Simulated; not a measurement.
## Geometry relaxation of RuH7C16 (part 1 of 2)

The run: geometry relaxation of RuH7C16 (slab, 24 atoms in the cell). Method and program: DFT PBE, scalar-relativistic, plane waves, PAW, PAW set soft_1, spin-polarised.

The input holds or restrains some coordinates. Forces given for the steps count only the free coordinates. It belongs to a series of runs on one base structure; here: end point B relaxed. Figures and captions count atoms from 1; the log counts them from 0 in places.

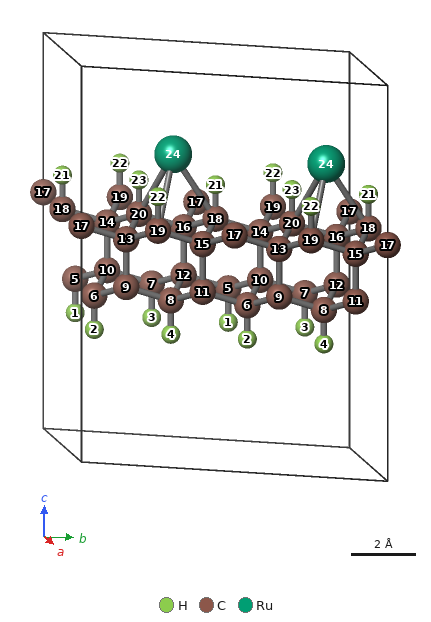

*The structure as given in the input (ball-and-stick view of the 1 × 2 repeat of the cell, with the vacuum cut short, seen slightly off an axis; atoms are numbered from 1 in the order of the input). An atom can appear more than once, as a periodic image.*

## The input
```yaml
crystal:
  lattice:
    - [5.048742, 0.0, 0.0]
    - [2.524371, 4.372339, 0.0]
    - [0.0, 0.0, 15.776426]
  atoms:
    - { symbol: H, position: [0.16666668, 0.16666667, 0.06338571] }
    - { symbol: H, position: [0.66666673, 0.16666667, 0.06338571] }
    - { symbol: H, position: [0.16666669, 0.6666667, 0.06338571] }
    - { symbol: H, position: [0.66666673, 0.6666667, 0.06338571] }
    - { symbol: C, position: [0.16666668, 0.16666667, 0.13311] }
    - { symbol: C, position: [0.66666673, 0.16666667, 0.13311] }
    - { symbol: C, position: [0.16666669, 0.6666667, 0.13311] }
    - { symbol: C, position: [0.66666673, 0.6666667, 0.13311] }
    - { symbol: C, position: [-0.16666667, 0.33333335, 0.16577171] }
    - { symbol: C, position: [0.33333337, 0.33333335, 0.16577171] }
    - { symbol: C, position: [-0.16666666, 0.83333337, 0.16577171] }
    - { symbol: C, position: [0.33333338, 0.83333337, 0.16577171] }
    - { symbol: C, position: [-0.16666667, 0.33333335, 0.26375685] }
    - { symbol: C, position: [0.33333337, 0.33333335, 0.26375685] }
    - { symbol: C, position: [-0.16666666, 0.83333337, 0.26375685] }
    - { symbol: C, position: [0.33333338, 0.83333337, 0.26375685] }
    - { symbol: C, position: [0.0, 0.0, 0.29641857] }
    - { symbol: C, position: [0.50000004, 0.0, 0.29641857] }
    - { symbol: C, position: [1.0e-08, 0.50000002, 0.29641857] }
    - { symbol: C, position: [0.50000005, 0.50000002, 0.29641857] }
    - { symbol: H, position: [0.50000004, 0.0, 0.36614285] }
    - { symbol: H, position: [1.0e-08, 0.50000002, 0.36614285] }
    - { symbol: H, position: [0.50000005, 0.50000002, 0.36614285] }
    - { symbol: Ru, position: [0.66532698, 0.68238346, 0.43396556], spin: 1.0 }
magnetization:
  spin_polarized: true
basis:
  ecutwfc: 420.0
kpoints:
  mp_grid: { grid: [3, 3, 1] }
hamiltonian:
  xc: pbe
  pseudopotentials: { kind: paw, paw: { folder: soft_1 } }
scf:
  occupations: { method: gaussian, width: 0.02 }
  lower_state_search: "off"
relax:
  f_tol: 0.03
  max_steps: 60
  adjacent_minimum: "off"
  constraints: [{ sites: [0, 1, 2, 3, 4, 5, 6, 7, 8, 9, 10, 11] }]
```

Command:
```bash
dft run input.yaml --threads 2 --pin off --max-ram 5120MiB --backend cpu --events-out ev --progress --plain --runs-dir out
```

## Log
```
Engine: dft, aarch64-unknown-linux-gnu
Pseudopotentials: kind: paw
Pseudopotential: H, paw, valence charge 1, recommended cutoff 420 eV (normal), [file]
Pseudopotential: C, paw, valence charge 4, recommended cutoff 420 eV (normal), [file]
Pseudopotential: Ru, paw, valence charge 16, recommended cutoff 420 eV (normal), [file]
Functional definition: PBE
  parameter kappa = 0.804
  parameter beta = 0.06672455060314922
  exchange = pbe_x(kappa = kappa, mu = beta*pi^2/3)
  correlation = pbe_c(beta = beta)
Crystal: 24 atoms, lattice volume = 348.262 Å³
Basis set: ecut = 420 eV, 6899 PW (Γ), exchange–correlation on 72×72×216 points (8 copies of the dense FFT grid, shifted against one another)
Bands: 68, of which v1, the nominal top of the filled ones, is band 44 counted from 1 (43 counted from 0)
Symmetry: 1 space group operations
Space group: P1 (ITA 1), of the structure as read, at distance tolerance 7.0e-5 Å
Magnetic group: BNS 1.1 (UNI 1), of the structure as read, at distance tolerance 7.0e-5 Å
k-points: 5 of 9 (time reversal used)
Non-local potential: H, projectors of the file, l = 0: 2, l = 1: 1
Non-local potential: C, projectors of the file, l = 0: 2, l = 1: 2, l = 2: 1
Non-local potential: Ru, projectors of the file, l = 0: 3, l = 1: 2, l = 2: 2, l = 3: 1
PAW form: soft (Blöchl's): semilocal exchange-correlation on the pseudo side does not see the compensation charge
PAW one-centre angular grid: H, 110 points (default); XC on 64 Gauss nodes
PAW one-centre angular grid: C, 110 points (default); XC on 64 Gauss nodes
PAW one-centre angular grid: Ru, 590 points (default); XC on 64 Gauss nodes
Initial density: superposition of atomic densities (neutral atoms: chi_scale 0, normalization atom)
Starting moments: Σ|m| = 1 μB on 1 of 24 sites
Initial wavefunctions: pseudopotential atomic-orbital guess
Functional: x = pbe(κ = 0.804, μ = 0.2195149727645171), c = pbe(β = 0.06672455060314922)
SCF iter   1: F=—  HF=-10006.139975 eV  |F-HF|=—  |Δ(HF+E_count)|=         —  Δρ=5.20e-2 (↑4.52e-2 ↓5.20e-2)  dr2=4.17e1  dr2_m=1.07e0  M=3.000 μB ∫|m|=3.008 μB  β_m=1.00  ethr=3.10e-3  ⟨swp⟩=7.5  Hψ=3547  notcnv=0  defer=81
preconditioner: auto → Resta (q_TF=auto, 2.165 Å⁻¹)  ε∞=2.3  [insulator: Δε(μ)=0.033 eV  Ē_g=15.500 eV  σ=0.020 eV  W_gap=0.58  n_scr=64 (ndim 8)  ℏωp=17.7 eV  f_vac=0.480  D(μ)=10.46/eV (n_scr^D=64)  ε∞_Penn≈2.3  vacuum switching on, ρ_ref=1.7e-2 e/Å³]
spin=Collinear: Resta preconditioning applied to the charge; magnetization (m = ρ↑ − ρ↓) channel mixes plain (no charge-response kernel on spin).
SCF iter   2: F=—  HF=-9999.350337 eV  |F-HF|=—  |Δ(HF+E_count)|=    6.79e0  Δρ=4.65e-2 (↑3.12e-2 ↓4.65e-2)  dr2=2.37e1  dr2_m=8.99e-1  M=1.222 μB ∫|m|=1.460 μB  β_m=0.30  ethr=3.10e-3  ⟨swp⟩=3.9  Hψ=1406  notcnv=0  defer=182
SCF iter   3: F=—  HF=-9999.078736 eV  |F-HF|=—  |Δ(HF+E_count)|=   2.72e-1  Δρ=2.95e-2 (↑2.49e-2 ↓2.95e-2)  dr2=1.69e1  dr2_m=1.09e-1  M=3.006 μB ∫|m|=3.053 μB  β_m=1.00  ethr=3.10e-3  ⟨swp⟩=3.1  Hψ=1361  notcnv=0  defer=185
SCF iter   4: F=—  HF=-9996.173446 eV  |F-HF|=—  |Δ(HF+E_count)|=    2.91e0  Δρ=1.17e-2 (↑1.17e-2 ↓1.14e-2)  dr2=2.32e0  dr2_m=3.74e-2  M=3.222 μB ∫|m|=3.259 μB  β_m=0.30  ethr=3.10e-3  ⟨swp⟩=3.7  Hψ=1237  notcnv=0  defer=189
SCF iter   5: F=—  HF=-9996.331461 eV  |F-HF|=—  |Δ(HF+E_count)|=   1.58e-1  Δρ=2.15e-2 (↑5.87e-3 ↓2.15e-2)  dr2=4.83e0  dr2_m=3.22e-1  M=2.556 μB ∫|m|=2.594 μB  β_m=0.30  ethr=2.66e-3  ⟨swp⟩=2.6  Hψ=917  notcnv=0  defer=191
SCF iter   6: F=—  HF=-9996.125458 eV  |F-HF|=—  |Δ(HF+E_count)|=   2.06e-1  Δρ=8.23e-3 (↑4.42e-3 ↓8.23e-3)  dr2=1.52e-1  dr2_m=9.64e-2  M=3.000 μB ∫|m|=3.039 μB  β_m=1.00  ethr=2.66e-3  ⟨swp⟩=2.6  Hψ=895  notcnv=0  defer=181
SCF iter   7: F=—  HF=-9996.330698 eV  |F-HF|=—  |Δ(HF+E_count)|=   2.05e-1  Δρ=9.74e-3 (↑2.98e-3 ↓9.74e-3)  dr2=9.81e-1  dr2_m=4.89e-2  M=3.000 μB ∫|m|=3.066 μB  β_m=0.30  ethr=1.75e-4  ⟨swp⟩=3.0  Hψ=1319  notcnv=0  defer=190
SCF iter   8: F=—  HF=-9996.255559 eV  |F-HF|=—  |Δ(HF+E_count)|=   7.51e-2  Δρ=3.60e-3 (↑1.23e-3 ↓3.60e-3)  dr2=8.81e-2  dr2_m=1.31e-2  M=3.000 μB ∫|m|=3.086 μB  β_m=1.00  ethr=1.75e-4  ⟨swp⟩=3.0  Hψ=1057  notcnv=0  defer=190
SCF iter   9: F=—  HF=-9996.267857 eV  |F-HF|=—  |Δ(HF+E_count)|=   1.23e-2  Δρ=2.53e-3 (↑1.06e-3 ↓2.53e-3)  dr2=6.50e-2  dr2_m=2.97e-3  M=3.000 μB ∫|m|=3.108 μB  β_m=0.30  ethr=1.01e-4  ⟨swp⟩=3.0  Hψ=933  notcnv=0  defer=185
SCF iter  10: F=—  HF=-9996.267453 eV  |F-HF|=—  |Δ(HF+E_count)|=   4.04e-4  Δρ=1.19e-3 (↑1.19e-3 ↓9.55e-4)  dr2=1.02e-2  dr2_m=1.63e-3  M=3.000 μB ∫|m|=3.115 μB  β_m=1.00  ethr=7.47e-5  ⟨swp⟩=2.5  Hψ=616  notcnv=0  defer=185
SCF iter  11: F=—  HF=-9996.267832 eV  |F-HF|=—  |Δ(HF+E_count)|=   3.79e-4  Δρ=4.57e-4 (↑2.64e-4 ↓4.57e-4)  dr2=4.96e-4  dr2_m=2.37e-4  M=3.000 μB ∫|m|=3.128 μB  β_m=1.00  ethr=1.17e-5  ⟨swp⟩=2.2  Hψ=992  notcnv=0  defer=185
SCF iter  12: F=—  HF=-9996.269085 eV  |F-HF|=—  |Δ(HF+E_count)|=   1.25e-3  Δρ=3.18e-4 (↑1.03e-4 ↓3.18e-4)  dr2=1.46e-3  dr2_m=5.64e-5  M=3.000 μB ∫|m|=3.132 μB  β_m=0.30  ethr=5.70e-7  ⟨swp⟩=2.3  Hψ=1030  notcnv=0  defer=185
Mixer restart at iter 12: flushing history
spin-set hold released at iteration 12 (site moments contracting): the magnetisation degrees of freedom join the quasi-Newton model from the next iteration; the mixer history was flushed
SCF iter  13: F=—  HF=-9996.269634 eV  |F-HF|=—  |Δ(HF+E_count)|=   5.49e-4  Δρ=3.25e-4 (↑1.03e-4 ↓3.25e-4)  dr2=9.83e-4  dr2_m=6.39e-5  M=3.000 μB ∫|m|=3.134 μB  β_m=0.29  ethr=5.70e-7  ⟨swp⟩=2.7  Hψ=897  notcnv=0  defer=185
SCF iter  14: F=—  HF=-9996.269803 eV  |F-HF|=—  |Δ(HF+E_count)|=   1.70e-4  Δρ=1.71e-4 (↑6.66e-5 ↓1.71e-4)  dr2=1.58e-4  dr2_m=2.46e-5  M=3.000 μB ∫|m|=3.133 μB  β_m=0.34  ethr=5.70e-7  ⟨swp⟩=2.0  Hψ=547  notcnv=0  defer=185
SCF iter  15: F=—  HF=-9996.270111 eV  |F-HF|=—  |Δ(HF+E_count)|=   3.08e-4  Δρ=1.12e-4 (↑2.84e-5 ↓1.12e-4)  dr2=3.39e-5  dr2_m=1.12e-5  M=3.000 μB ∫|m|=3.135 μB  β_m=0.42  ethr=1.82e-7  ⟨swp⟩=2.0  Hψ=902  notcnv=0  defer=185
iter 16 did not close the SCF: its close was put off for a magnetic moment that had not settled (scf_convergence_deferred on its scf_iter line)
SCF iter  16: F=-9996.270212 eV  HF=-9996.270207 eV  |F-HF|=4.76e-6  |Δ(HF+E_count)|=   9.61e-5  Δρ=5.69e-5 (↑1.61e-5 ↓5.69e-5)  dr2=3.65e-6  dr2_m=3.54e-6  M=3.000 μB ∫|m|=3.136 μB  β_m=0.70  ethr=2.59e-8  ⟨swp⟩=5.0  Hψ=1840  notcnv=0
SCF iter  17: F=-9996.270215 eV  HF=-9996.270215 eV  |F-HF|=9.88e-8  |Δ(HF+E_count)|=   8.08e-6  Δρ=1.29e-5 (↑2.54e-6 ↓1.29e-5)  dr2=4.16e-7  dr2_m=1.44e-7  M=3.000 μB ∫|m|=3.136 μB  ethr=4.20e-9  ⟨swp⟩=1.8  Hψ=1830  notcnv=0
SCF 1 converged in 17 iterations: F = -9996.270215 eV  dr2 = 4.16e-7
  greatest PAW one-centre occupation: 0.999 electrons in one spin orbital (limit 2), on the Ru atom at site 23 (counted from 0), in its partial waves of l = 0
relax step   1: F+E_penalty+E_count = -9996.27021522 eV  Δ(F+E_penalty+E_count) = +0.000e0 eV  max|allowed force component| = 2.573e0 eV/Å  Δτ_max = 0.0000 Å  (17 SCF iters, dr2 threshold 2.25e-5 eV, accepted)
Initial density: handed on by an earlier stage of this run
Starting moments: Σ|m| = 1 μB on 1 of 24 sites; this step starts from the density that it was given
Initial wavefunctions: those handed on with the density
iter 1 solved again at ethr=1.67e-4 eV; its pass at ethr=3.10e-3 eV (dr2=1.45e-1 eV) is discarded
SCF iter   1: F=—  HF=-9996.652494 eV  |F-HF|=—  |Δ(HF+E_count)|=         —  Δρ=5.76e-3 (↑3.52e-3 ↓5.76e-3)  dr2=1.46e-1  dr2_m=3.10e-2  M=3.160 μB ∫|m|=3.283 μB  β_m=0.30  ethr=1.67e-4  ⟨swp⟩=1.3  Hψ=2488  notcnv=0  defer=185
preconditioner: auto → Resta (q_TF=auto, 2.165 Å⁻¹)  ε∞=2.6  [insulator: Δε(μ)=0.479 eV  Ē_g=14.067 eV  σ=0.020 eV  W_gap=0.72  n_scr=64 (ndim 8)  ℏωp=17.7 eV  f_vac=0.502  D(μ)=11.84/eV (n_scr^D=78)  ε∞_Penn≈2.6  vacuum switching on, ρ_ref=1.4e-2 e/Å³]
[...]
spin=Collinear: Resta preconditioning applied to the charge; magnetization (m = ρ↑ − ρ↓) channel mixes plain (no charge-response kernel on spin).
relax step   2: F+E_penalty+E_count = -9996.67363919 eV  Δ(F+E_penalty+E_count) = -4.034e-1 eV  max|allowed force component| = 6.501e-1 eV/Å  Δτ_max = 0.0825 Å  (8 SCF iters, dr2 threshold 1.00e-4 eV, accepted)
preconditioner: auto → Resta (q_TF=auto, 2.165 Å⁻¹)  ε∞=2.6  [insulator: Δε(μ)=0.488 eV  Ē_g=14.024 eV  σ=0.020 eV  W_gap=0.77  n_scr=64 (ndim 8)  ℏωp=17.7 eV  f_vac=0.498  D(μ)=11.86/eV (n_scr^D=78)  ε∞_Penn≈2.6  vacuum switching on, ρ_ref=1.4e-2 e/Å³]
spin=Collinear: Resta preconditioning applied to the charge; magnetization (m = ρ↑ − ρ↓) channel mixes plain (no charge-response kernel on spin).
preconditioner: auto → LDOS  [metal: Δε(μ)=0.021 eV  Ē_g=14.046 eV  σ=0.020 eV  W_gap=0.49  n_scr=64 (ndim 8)  ℏωp=17.7 eV  f_vac=0.498  D(μ)=8.98/eV (n_scr^D=64)]
spin=Collinear: LDOS preconditioning applied to the charge; magnetization (m = ρ↑ − ρ↓) channel mixes plain (no charge-response kernel on spin).
relax step   3: F+E_penalty+E_count = -9996.72608959 eV  Δ(F+E_penalty+E_count) = -5.245e-2 eV  max|allowed force component| = 1.497e-1 eV/Å  Δτ_max = 0.0485 Å  (12 SCF iters, dr2 threshold 2.64e-5 eV, accepted)
preconditioner: auto → Resta (q_TF=auto, 2.165 Å⁻¹)  ε∞=2.6  [insulator: Δε(μ)=0.497 eV  Ē_g=14.059 eV  σ=0.020 eV  W_gap=0.67  n_scr=64 (ndim 8)  ℏωp=17.7 eV  f_vac=0.497  D(μ)=10.24/eV (n_scr^D=64)  ε∞_Penn≈2.6  vacuum switching on, ρ_ref=1.4e-2 e/Å³]
spin=Collinear: Resta preconditioning applied to the charge; magnetization (m = ρ↑ − ρ↓) channel mixes plain (no charge-response kernel on spin).
relax step   4: F+E_penalty+E_count = -9996.72744123 eV  Δ(F+E_penalty+E_count) = -1.352e-3 eV  max|allowed force component| = 2.067e-2 eV/Å  Δτ_max = 0.0072 Å  (9 SCF iters, dr2 threshold 1.40e-6 eV, accepted)
preconditioner: auto → Resta (q_TF=auto, 2.165 Å⁻¹)  ε∞=2.6  [insulator: Δε(μ)=0.487 eV  Ē_g=14.064 eV  σ=0.020 eV  W_gap=0.60  n_scr=64 (ndim 8)  ℏωp=17.7 eV  f_vac=0.497  D(μ)=9.25/eV (n_scr^D=64)  ε∞_Penn≈2.6  vacuum switching on, ρ_ref=1.4e-2 e/Å³]
spin=Collinear: Resta preconditioning applied to the charge; magnetization (m = ρ↑ − ρ↓) channel mixes plain (no charge-response kernel on spin).
relax step   5: F+E_penalty+E_count = -9996.72744145 eV  Δ(F+E_penalty+E_count) = -2.219e-7 eV  max|allowed force component| = 2.059e-2 eV/Å  Δτ_max = 0.0000 Å  (6 SCF iters, accepted)
preconditioner: auto → Resta (q_TF=auto, 2.165 Å⁻¹)  ε∞=2.6  [insulator: Δε(μ)=0.487 eV  Ē_g=14.059 eV  σ=0.020 eV  W_gap=0.58  n_scr=64 (ndim 8)  ℏωp=17.7 eV  f_vac=0.496  D(μ)=8.91/eV (n_scr^D=64)  ε∞_Penn≈2.6  vacuum switching on, ρ_ref=1.4e-2 e/Å³]
spin=Collinear: Resta preconditioning applied to the charge; magnetization (m = ρ↑ − ρ↓) channel mixes plain (no charge-response kernel on spin).
relax step   6: F+E_penalty+E_count = -9996.72762840 eV  Δ(F+E_penalty+E_count) = -1.869e-4 eV  max|allowed force component| = 2.067e-2 eV/Å  Δτ_max = 0.0076 Å  (9 SCF iters, accepted)
```

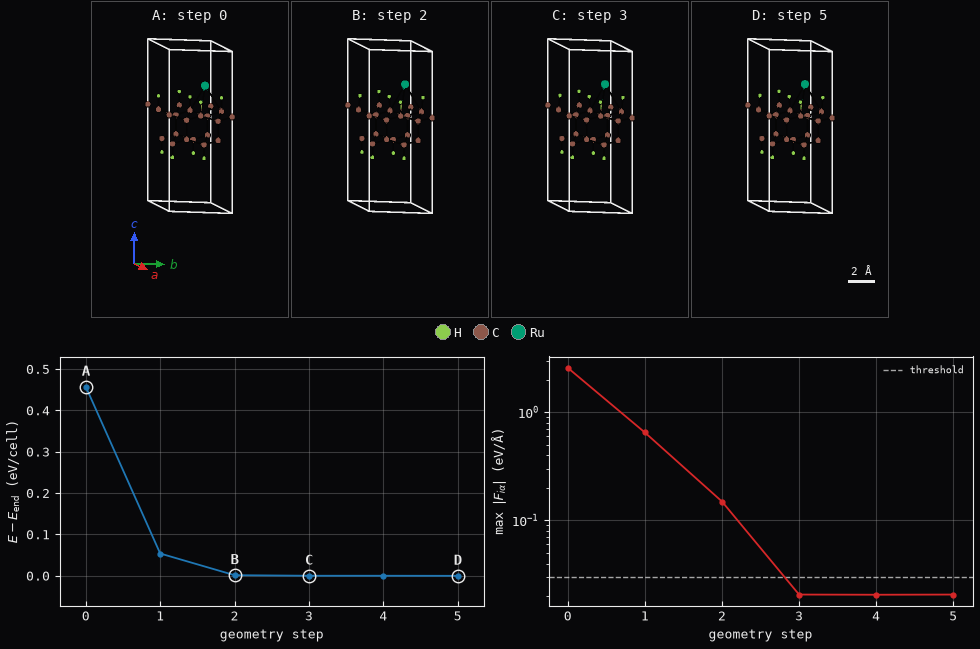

*Frames of the restrained relaxation (ball-and-stick view of the cell of the calculation, with the vacuum cut short, seen slightly off an axis) above the curves, on which the letters mark them (the first geometry is step 0 here and step 1 in the log).*

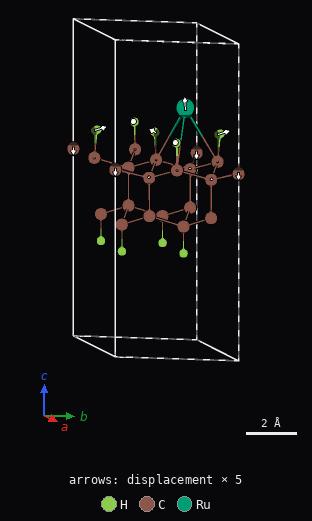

*Start (faint) and end (solid) with the displacements as white arrows, magnified 5 times (ball-and-stick view of the cell of the calculation, with the vacuum cut short, seen slightly off an axis).*

Over 5 geometry steps the energy falls by 0.457 eV per cell of the calculation. Largest force component: 2.6 eV/Å at the start, 0.021 eV/Å at the end. The largest moves, 0.12 Å, are those of H21 and Ru24. Largest moves by element: Ru 0.12 Å, H 0.12 Å, C 0.08 Å. The cell doesn't change. Among the contacts that change: C18–Ru24 2.577 → 2.701 Å, C20–Ru24 2.650 → 2.766 Å, C19–Ru24 2.618 → 2.732 Å, C18–H21 1.100 → 1.152 Å. Among the angles that change: C14–C18–H21 109.5° → 102.6°, C14–C19–H22 109.5° → 103.5°, H21–C18–Ru24 32.6° → 37.0°. (Atoms are counted from 1 in the order of the input.)

```
Magnetization: 3.2092 μB (45.1046 up, 41.8954 down)
Absolute magnetization: 3.3548 μB (∫|ρ↑−ρ↓|, with the PAW one-centre terms)
Spin contamination: 0.0354 ħ² per cell (⟨S²⟩ above its minimum at these occupations)
Per-site moments (μB) at R_I (Å): [(0.0009722115909380224, 0.45375004190486035), (0.0009727126259694878, 0.45375004190486035), (0.0009652074860367024, 0.45375004190486035), (0.0027770066405602757, 0.45375004190486035), (-0.0002825294109131935, 0.45375004190486035), (-0.00026299575207316424, 0.45375004190486035), (-0.0002443150758327646, 0.45375004190486035), (0.003713799320207764, 0.45375004190486035), (0.01819925867125178, 0.637665189224078), (0.007506601968253418, 0.6376653248658523), (0.017423970506281847, 0.6376651892240747), (0.01794009130086595, 0.6376652398438195), (-0.004306393981686655, 0.6209080469455027), (0.005919898376054142, 0.6345279302087163), (-0.0046144258632267714, 0.6204385778397129), (-0.004403430300210914, 0.620689021491916), (0.23904512203204026, 0.6204385778397129), (0.018452880186948857, 0.4753274053298936), (0.018181053474557948, 0.4736357958213187), (0.017878949303350943, 0.4722473881496547), (0.00077983345581355, 0.4753274053298936), (0.0009179656757307172, 0.4736357958213187), (0.001015095621695191, 0.4722473881496547), (1.3799004828379564, 0.7884739521059907)]
Free energy (F): -9996.727628 eV
Harris-Foulkes:  -9996.727628 eV  (|F-HF|=8.29e-9)
Internal energy: -9996.725925 eV  (E = F + TS)
E sigma→0 (E₀):  -9996.726777 eV
```

The PBE relaxation behind this (24 atoms in its input) needed 2.1 min on 2 threads of Arm Neoverse N1, with a peak memory of 0.73 GiB. The host was shared, and the program was a development build.
